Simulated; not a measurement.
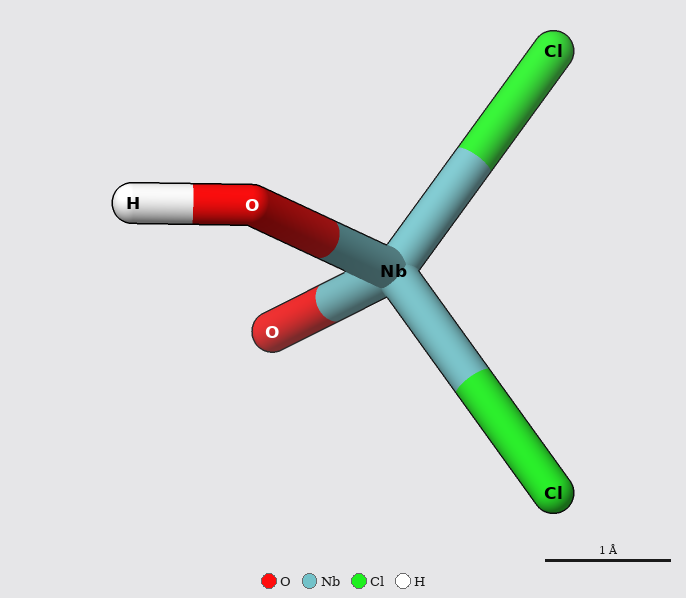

The structure as it stands in the input.

The calculation was set up as follows.

```yaml
crystal:
  periodic: [false, false, false]
  atoms:
    - {symbol: O, position_ang: [-1.413720, -0.064473, 1.067407]}
    - {symbol: Nb, position_ang: [-0.305669, 0.113167, -0.185292]}
    - {symbol: O, position_ang: [1.360888, -0.446724, 0.455601]}
    - {symbol: Cl, position_ang: [-0.974389, -1.209925, -1.931517]}
    - {symbol: Cl, position_ang: [-0.231862, 2.325800, -0.773369]}
    - {symbol: H, position_ang: [1.606753, -0.781846, 1.321069]}
basis:
  gaussian: {orbitals: def2-SVP}
hamiltonian: {xc: {name: BLYP}}
md: {timestep: 0.5 fs, n_steps: 30, ensemble: nvt_langevin, temperature: 300, initial_velocities: maxwell_boltzmann, friction: 0.01, seed: 914}
```

Command:

```sh
dft run in.yaml --threads 4 --pin off --events-out ev --progress --plain --max-ram 10444MiB
```

What the program printed (its end):

```
mean field -30700.91207548 eV, -1128.2377089483 hartree, gradient 1.5e-5 eV, S^2 0.000000; 1 other end points of the search recorded, 0 dependent functions left out
the calculation of the forces begins
reference -30700.91247819 eV, -1128.2377237477 hartree; 32, 32 occupied and 68, 68 virtual orbitals, 1011 factors
md step    30: t =    15.00 fs  T =   149.4 K  F+E_penalty+E_count = -30700.91207548 eV  E_kin = 0.115881 eV  (32 SCF iters)
Total energy: -30700.91247819 eV, -1128.2377237477 hartree
Atom 0 at    -1.465901    -0.041028     1.074196 Å, force     0.416130     0.072948    -0.430282 eV/Å
Atom 1 at    -0.304607     0.128683    -0.195354 Å, force     1.415776    -1.868222     1.960049 eV/Å
Atom 2 at     1.459365    -0.539742     0.446176 Å, force    -1.048542     0.332826     0.294712 eV/Å
Atom 3 at    -0.991211    -1.221279    -1.919668 Å, force    -0.171860    -0.227218    -0.430340 eV/Å
Atom 4 at    -0.264038     2.313990    -0.744564 Å, force     0.074267     1.211443    -0.353683 eV/Å
Atom 5 at     1.830347    -0.897855     1.309277 Å, force    -0.685771     0.478223    -1.040457 eV/Å
Dipole moment:     0.415682    -0.074982     0.133945 e Å
```

The run converged.

Time and hardware: the calculation behind this (6 atoms in its input) took 19 s on 4 threads of Intel Xeon 6975P-C. The host was shared, and the program was a development build.
